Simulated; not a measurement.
# CeO2/CaF2: band offsets and transmission through a thin layer, part 2 of 6

Is the second crystal in CeO2/CaF2 a barrier for electrons, for holes, or both? The lead is CeO2 fluorite(111) and the layer set into it CaF2 fluorite(111), on a common net of side 3.861 Å (+0.0 % and -0.9 % against typed lattice constants near PBE's). Layer spacings come from each crystal relaxed along the normal on that net, and the joins take bond lengths estimated from both crystals. The first steps treat the bulk crystals alone.

PBE DFT, plane waves, PAW files (the session's first sound run).

So far. Step 3 (Band edges, strain 0.0001, crystal CeO2 fluorite(111)): The searched edges give 1.89 eV, against 1.90 eV on the mesh.

**4. Relaxing along the normal, strain -0.009, crystal CaF2 fluorite(111)**

System of this step: CaF2. Symmetry: R-3m, No. 166, trigonal system. The conventional cell has a = 3.861 Å, b = 3.861 Å, c = 9.604 Å, α = 90.00°, β = 90.00°, γ = 120.00°. F has 4 Ca at 2.37 to 2.40 Å nearest. Ca has 8 F at 2.37 to 2.40 Å nearest. Farther neighbours and most contacts between anions are not listed.

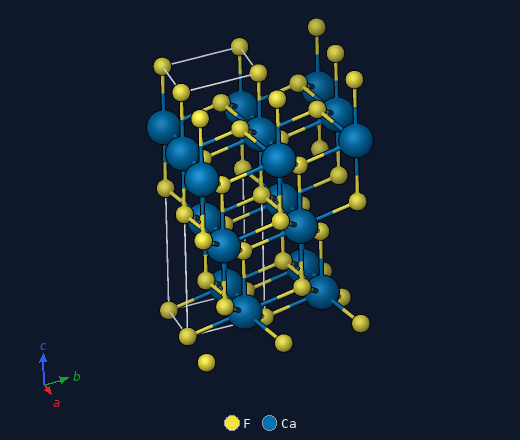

The cell of this step (fluorine yellow, calcium blue). Bonds to atoms that aren't drawn are left out. 2×2×1 cells are drawn. Some periodic images of atoms are drawn too.

The crystal is held to the common net and relaxed along the normal.

input.yaml reads:

```yaml
crystal:
  lattice:
    - [3.861, 0.0, 0.0]
    - [-1.9305, 3.343724084, 0.0]
    - [0.0, 0.0, 9.6038839867]
  atoms:
    - { symbol: F, position: [0.0, 0.0, 0.0] }
    - { symbol: Ca, position: [0.3333333333, 0.6666666667, 0.0833333333] }
    - { symbol: F, position: [0.6666666667, 0.3333333333, 0.1666666667] }
    - { symbol: F, position: [0.3333333333, 0.6666666667, 0.3333333333] }
    - { symbol: Ca, position: [0.6666666667, 0.3333333333, 0.4166666667] }
    - { symbol: F, position: [0.0, 0.0, 0.5] }
    - { symbol: F, position: [0.6666666667, 0.3333333333, 0.6666666667] }
    - { symbol: Ca, position: [0.0, 0.0, 0.75] }
    - { symbol: F, position: [0.3333333333, 0.6666666667, 0.8333333333] }
kpoints:
  mp_grid: { grid: [8, 8, 4] }
scf:
  occupations: { method: fixed }
  max_iter: 120
hamiltonian:
  xc: pbe
output: {}
relax:
  f_tol: 0.01
  max_steps: 40
  cell: { fix: [a, b, angles] }
```

Run with:

```console
$ dft run input.yaml --threads 4 --pin off --max-ram 10240MiB --backend cpu --events-out ev --progress --plain --runs-dir out
```

Numbers of over 12 decimals in the logs are rounded to 6 here.

Output:

```text
[...]
Crystal: 9 atoms, lattice volume = 123.987 Å³
Basis set: ecut = 420 eV, 2481 PW (Γ), exchange–correlation on 54×54×144 points (8 copies of the dense FFT grid, shifted against one another)
Bands: 45, of which v1, the nominal top of the filled ones, is band 36 counted from 1 (35 counted from 0)
Symmetry: 36 space group operations
[...]
k-points: 35 of 256
[...]
SCF iter   1: F=—  HF=-10319.422124 eV  |F-HF|=—  |Δ(HF+E_count)|=         —  Δρ=4.65e-4  dr2=4.01e-5  ethr=1.77e-3  ⟨swp⟩=5.3  Hψ=5624  notcnv=0  defer=227
[...]
SCF iter   6: F=-10319.423573 eV  HF=-10319.423573 eV  |F-HF|=2.50e-9  |Δ(HF+E_count)|=   2.04e-8  Δρ=2.57e-6  dr2=5.68e-9  ethr=1.39e-10  ⟨swp⟩=4.0  Hψ=4702  notcnv=0
SCF 1 converged in 6 iterations: F = -10319.423573 eV  dr2 = 5.68e-9
[...]
relax step   1: F+E_penalty+E_count = -10319.42357318 eV  Δ(F+E_penalty+E_count) = +0.000e0 eV  max|allowed force component| = 3.589e-2 eV/Å  Δτ_max = 0.0000 Å  P = +1.011 GPa  Ω = 123.987 Å³  fix = [a, b, alpha, beta, gamma]  reactions: a +1.356, b +1.356 GPa  (6 SCF iters, dr2 threshold 1.00e-7 eV, accepted)
Crystal: 9 atoms, lattice volume = 124.426 Å³
Basis set: ecut = 420 eV, 2493 PW (Γ), exchange–correlation on 54×54×144 points (8 copies of the dense FFT grid, shifted against one another)
[...]
SCF iter   5: F=-10319.423006 eV  HF=-10319.423006 eV  |F-HF|=2.44e-7  |Δ(HF+E_count)|=   1.25e-6  Δρ=9.20e-6  dr2=1.57e-7  ethr=3.59e-10  ⟨swp⟩=2.6  Hψ=5422  notcnv=0
SCF 2 converged in 5 iterations: F = -10319.423006 eV  dr2 = 1.57e-7
relax step   2: F+E_penalty+E_count = -10319.42300637 eV  Δ(F+E_penalty+E_count) = +5.668e-4 eV  max|allowed force component| = 1.258e-2 eV/Å  Δτ_max = 0.0082 Å  P = +0.685 GPa  Ω = 124.426 Å³  energy of the carried Pulay correction = -1.539e-3 eV  fix = [a, b, alpha, beta, gamma]  reactions: a +1.044, b +1.044 GPa  (5 SCF iters, dr2 threshold 2.58e-7 eV, accepted)
Crystal: 9 atoms, lattice volume = 124.348 Å³
[...]
SCF iter   5: F=-10319.423359 eV  HF=-10319.423359 eV  |F-HF|=1.90e-9  |Δ(HF+E_count)|=   2.74e-9  Δρ=2.05e-6  dr2=3.84e-9  ethr=1.37e-11  ⟨swp⟩=2.0  Hψ=5389  notcnv=0
SCF 3 converged in 5 iterations: F = -10319.423359 eV  dr2 = 3.84e-9
relax step   3: F+E_penalty+E_count = -10319.42335884 eV  Δ(F+E_penalty+E_count) = -3.525e-4 eV  max|allowed force component| = 1.197e-3 eV/Å  Δτ_max = 0.0019 Å  P = +0.744 GPa  Ω = 124.348 Å³  energy of the carried Pulay correction = -1.265e-3 eV  fix = [a, b, alpha, beta, gamma]  reactions: a +1.103, b +1.103 GPa  (5 SCF iters, dr2 threshold 9.89e-9 eV, accepted)
[...]
relax step   4: F+E_penalty+E_count = -10319.42474503 eV  Δ(F+E_penalty+E_count) = -1.386e-3 eV  max|allowed force component| = 1.197e-3 eV/Å  Δτ_max = 0.0000 Å  P = +0.767 GPa  Ω = 124.348 Å³  fix = [a, b, alpha, beta, gamma]  reactions: a +1.117, b +1.117 GPa  stress off target by 6.73e-2 GPa on what of the cell is left free  SCF on the basis re-selected at this cell (its energy is not comparable with the rows above)  (6 SCF iters)
[...]
relax step   5: F+E_penalty+E_count = -10319.42456227 eV  Δ(F+E_penalty+E_count) = +1.828e-4 eV  max|allowed force component| = 4.044e-4 eV/Å  Δτ_max = 0.0000 Å  P = +0.730 GPa  Ω = 124.404 Å³  energy of the carried Pulay correction = -1.963e-4 eV  fix = [a, b, alpha, beta, gamma]  reactions: a +1.090, b +1.090 GPa  (5 SCF iters, dr2 threshold 1.13e-8 eV, accepted)
[...]
SCF iter   6: F=-10319.424691 eV  HF=-10319.424691 eV  |F-HF|=4.37e-11  |Δ(HF+E_count)|=  2.33e-10  Δρ=2.14e-7  dr2=2.28e-11  ethr=1.00e-12  ⟨swp⟩=4.0  Hψ=4738  notcnv=0
SCF 6 converged in 6 iterations: F = -10319.424691 eV  dr2 = 2.28e-11
relax step   6: F+E_penalty+E_count = -10319.42469129 eV  Δ(F+E_penalty+E_count) = -1.290e-4 eV  max|allowed force component| = 4.057e-4 eV/Å  Δτ_max = 0.0000 Å  P = +0.732 GPa  Ω = 124.404 Å³  fix = [a, b, alpha, beta, gamma]  reactions: a +1.090, b +1.090 GPa  stress off target by 1.43e-2 GPa on what of the cell is left free  SCF on the basis re-selected at this cell (its energy is not comparable with the rows above)  (6 SCF iters)
[...]
SCF converged after 6 iterations
Free energy (F): -10319.424691 eV
[...]
Internal energy: -10319.424691 eV  (E = F + TS)
E sigma→0 (E₀):  -10319.424691 eV
Fermi energy:    3.156274 eV
[...]
--- Forces (eV/Å), atoms counted from 1 ---
  atom   1  F     -0.00000000     0.00000000     0.00040567
  atom   2  Ca    -0.00000000     0.00000000    -0.00000000
  atom   3  F      0.00000000    -0.00000000    -0.00040567
  atom   4  F     -0.00000000     0.00000000     0.00040567
  atom   5  Ca    -0.00000000    -0.00000000    -0.00000000
  atom   6  F      0.00000000    -0.00000000    -0.00040567
  atom   7  F     -0.00000000     0.00000000     0.00040567
  atom   8  Ca     0.00000000     0.00000000    -0.00000000
  atom   9  F      0.00000000    -0.00000000    -0.00040567
  max |Σ_I F_I| component: 1.70e-17 eV/Å
--- Stress (GPa, compression-positive) ---
        1.090173       0.000000       0.000000
       -0.000000       1.090173      -0.000000
        0.000000      -0.000000       0.014318
  P = ⅓ Tr σ = 0.7316 GPa (7.316 kbar)
--- Relaxed structure (4 steps of the walk, 4 accepted, 2 SCFs on fresh bases) ---
[...]
cell:  # Å, volume = 124.4038 Å³
    - [3.861000, 0, 0]
    - [-1.930500, 3.343724, 0]
    - [0, 0, 9.636151]
  atoms:
    - { symbol: F, position: [0, 0, -0.000657691] }
    - { symbol: Ca, position: [0.333333, 0.666667, 0.083333] }
    - { symbol: F, position: [0.666667, 0.333333, 0.167324] }
    - { symbol: F, position: [0.333333, 0.666667, 0.332676] }
    - { symbol: Ca, position: [0.666667, 0.333333, 0.416667] }
    - { symbol: F, position: [0, 0, 0.500658] }
    - { symbol: F, position: [0.666667, 0.333333, 0.666009] }
    - { symbol: Ca, position: [0, 0, 0.750000] }
    - { symbol: F, position: [0.333333, 0.666667, 0.833991] }
```

The job ended after 12 s (4 threads of Arm Neoverse V2, shared host; peak memory 0.51 GiB; 47 s of CPU time).

Step by step:

```
step  energy less that of the first step (eV)  largest force component (eV/Å)  pressure (GPa)  volume (Å³)
   1                                   0.0000                          0.0359            1.01       123.99
   2                                   0.0006                          0.0126            0.68       124.43
   3                                   0.0002                          0.0012            0.74       124.35
  4*                                  -0.0012                          0.0012            0.77       124.35
   5                                  -0.0010                          0.0004            0.73       124.40
  6*                                  -0.0011                          0.0004            0.73       124.40
```

Relaxation steps marked * repeat the geometry before them on a plane-wave basis chosen anew for their cell, so energy and pressure can jump there.

Forces are held to the 36 operations that the run works with; a distortion that breaks them can't arise in this run.

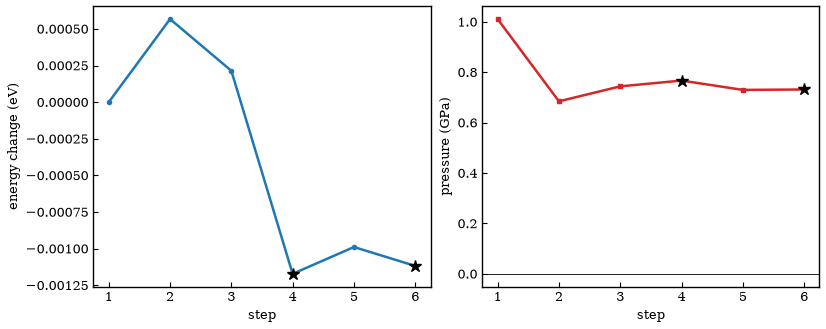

Energy and pressure along the relaxation. Stars mark steps on a basis chosen anew.

```
conventional cell, symmetrised  before  after  change
                         a (Å)   3.861  3.861  -0.0 %
                         b (Å)   3.861  3.861  -0.0 %
                         c (Å)   9.604  9.636  +0.3 %
              volume (Å³/atom)   13.78  13.82  +0.3 %
```

Numbers from this step:

| Item | Value |
| --- | --- |
| free energy | -10319.4247 eV |
| Fermi energy | 3.156 eV |
| pressure | 0.7316 GPa |

**5. The bulk crystal and its band edges, strain -0.009, crystal CaF2 fluorite(111)**

The band edges of the next crystal.

input.yaml reads:

```yaml
crystal:
  lattice:
    - [3.861, 0.0, 0.0]
    - [-1.9305, 3.343724084, 0.0]
    - [0.0, 0.0, 9.636150642]
  atoms:
    - { symbol: F, position: [0.0, 0.0, -0.0006576906] }
    - { symbol: Ca, position: [0.3333333333, 0.6666666667, 0.0833333333] }
    - { symbol: F, position: [0.6666666667, 0.3333333333, 0.1673243573] }
    - { symbol: F, position: [0.3333333333, 0.6666666667, 0.3326756427] }
    - { symbol: Ca, position: [0.6666666667, 0.3333333333, 0.4166666667] }
    - { symbol: F, position: [0.0, 0.0, 0.5006576906] }
    - { symbol: F, position: [0.6666666667, 0.3333333333, 0.6660089761] }
    - { symbol: Ca, position: [0.0, 0.0, 0.75] }
    - { symbol: F, position: [0.3333333333, 0.6666666667, 0.8339910239] }
kpoints:
  mp_grid: { grid: [8, 8, 4] }
  band_path: { path: [VBM, CBM], npoints: 24 }
scf:
  occupations: { method: fixed }
  max_iter: 120
hamiltonian:
  xc: pbe
output:
  eigenvalues: true
checkpoint:
  write: CaF2.run
  compress: false
  write_wavefunctions: false
```

Output:

```text
[...]
Crystal: 9 atoms, lattice volume = 124.404 Å³
Basis set: ecut = 420 eV, 2493 PW (Γ)
Bands: 45, of which v1, the nominal top of the filled ones, is band 36 counted from 1 (35 counted from 0)
Symmetry: 36 space group operations
[...]
k-points: 35 of 256
[...]
SCF iter   1: F=—  HF=-10319.423515 eV  |F-HF|=—  |Δ(HF+E_count)|=         —  Δρ=4.58e-4  dr2=3.76e-5  ethr=1.77e-3  ⟨swp⟩=5.3  Hψ=5628  notcnv=0  defer=227
[...]
SCF iter   6: F=-10319.425724 eV  HF=-10319.425724 eV  |F-HF|=6.26e-9  |Δ(HF+E_count)|=   6.06e-9  Δρ=3.17e-6  dr2=8.78e-9  ethr=1.39e-10  ⟨swp⟩=13.1  Hψ=7649  notcnv=0
SCF 1 converged in 6 iterations: F = -10319.425724 eV  dr2 = 8.78e-9
[...]
SCF converged after 6 iterations
Free energy (F): -10319.425724 eV
[...]
Internal energy: -10319.425724 eV  (E = F + TS)
E sigma→0 (E₀):  -10319.425724 eV
Fermi energy:    3.156321 eV
[...]
--- Band table (eV; the first three rows and the last of 35) ---
  k-point 0: bands = [... 32 lower, 2.5123, 2.8974, 2.8974, 2.9184, 10.3523, 12.2254, 12.2254, 12.2571, ... 5 higher]
  k-point 1: bands = [... 32 lower, 2.6544, 2.8381, 2.8665, 2.8665, 10.5319, 11.6412, 12.2712, 12.2712, ... 5 higher]
  k-point 2: bands = [... 32 lower, 2.7802, 2.7802, 2.7802, 2.7802, 11.0118, 11.0118, 12.3091, 12.3091, ... 5 higher]
  k-point 34: bands = [... 32 lower, 2.8504, 2.8504, 2.9433, 2.9433, 11.6027, 11.6027, 11.8455, 12.5986, ... 5 higher]
```

It took 9.2 s on 4 threads; peak memory 0.47 GiB.

Numbers from this step:

```
free energy         : -10319.4257 eV
gap on the k-mesh   : 7.196 eV
gap on path         : 7.196 eV, by band count; negative where bands overlap
edge places on path : 0, 0.9395 1/A along the path
```

Electronic bands along the path, in eV, zero at the Fermi level (highest filled level under fixed occupations); v1 is the highest filled band, c1 the lowest empty one:

```
point     v4     v3     v2     v1    c1
  VBM  -0.55  -0.37  -0.33   0.00  8.08
  CBM  -0.64  -0.26  -0.26  -0.24  7.20
```

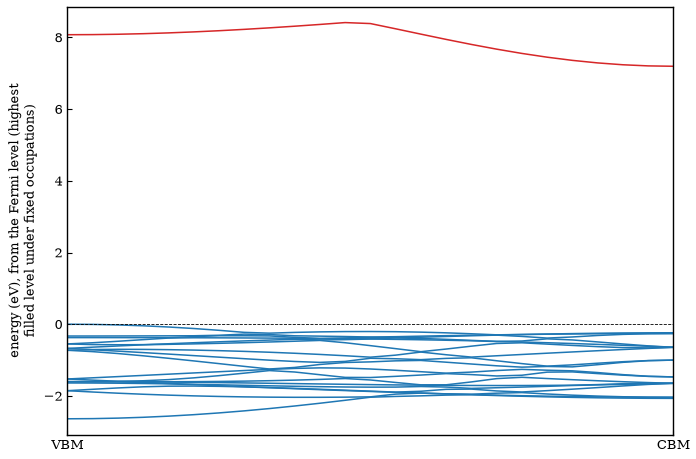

Electronic bands along the path; lines of filled and empty bands in two colours.

The searched edges give 7.20 eV, as on the mesh.

(Continued in part 3 of 6.)

[Logs are printed without paths, hosts, clocks, repeated set-up lines and the standing remarks that a program may print on its own settings, such as how far it seeks lower states.]

[Hosts, paths, dates, database ids (printed as entryN), source tags and the programs' standing remarks are cut or masked in the printed files.]
